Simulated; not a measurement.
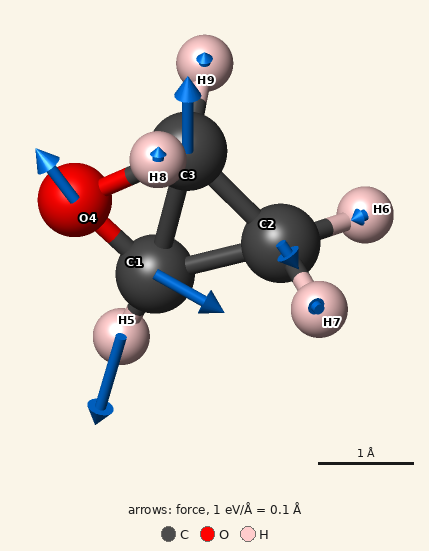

Starting geometry of C3H5O (charge +1) with the computed forces as blue arrows. The picture is a ball-and-stick view, seen at a tilt.



The calculation used RKS PBE-D4/def2-SVP.

Input file:
```yaml
crystal:
  periodic: [false, false, false]
  atoms:
    - {symbol: C, position_ang: [-0.633958, 0.242569, -0.709929]}
    - {symbol: C, position_ang: [0.706267, 0.413381, -0.080286]}
    - {symbol: C, position_ang: [-0.090178, -0.526711, 0.614511]}
    - {symbol: O, position_ang: [-1.330729, -0.529321, -0.167123]}
    - {symbol: H, position_ang: [-1.089533, 0.581209, -1.429551]}
    - {symbol: H, position_ang: [0.956673, 1.439636, 0.437927]}
    - {symbol: H, position_ang: [1.653568, 0.032898, -0.665427]}
    - {symbol: H, position_ang: [0.270054, -1.544455, 0.437173]}
    - {symbol: H, position_ang: [-0.442165, -0.109206, 1.562704]}
basis:
  gaussian: {orbitals: def2-SVP}
total_charge: 1
hamiltonian: {xc: pbe, dispersion: d4}
relax: {f_tol: 0.03, max_steps: 250}
```

Command:
```bash
dft run in.yaml --threads 2 --pin off --events-out ev --progress --plain --max-ram 4352MiB
```

What follows when this structure is relaxed?

It isn't relaxed: the largest force vector, on H5, is 11.87 eV/Å. The final displacements follow the starting forces only in part (cosine between the two patterns 0.61). H5 moves most after the best rigid fit: 0.41 Å. Largest moves by element: H 0.41 Å, C 0.20 Å, O 0.09 Å. Some distances before and after: C1–C3 1.625 → 2.001 Å, C1–H5 0.917 → 1.109 Å, C2–C3 1.415 → 1.548 Å, C1–O4 1.173 → 1.279 Å. Bond angles that change, for instance: C2–C3–O4 102.5° → 86.6°, C1–O4–C3 75.1° → 91.0°, C1–C2–C3 68.0° → 83.0°. Over 5 accepted moves (6 points after the start) the energy falls by 91.0 kcal/mol. Largest force component: 9.6 eV/Å at the start, 0.024 eV/Å at the end. The line search rejected the trial step at point 4 of the run, counted from 0.

Cost: the run behind this (9 atoms in its input) took 9 s of wall time on 2 threads of Arm Neoverse V1. The host was shared, and the program was a development build.
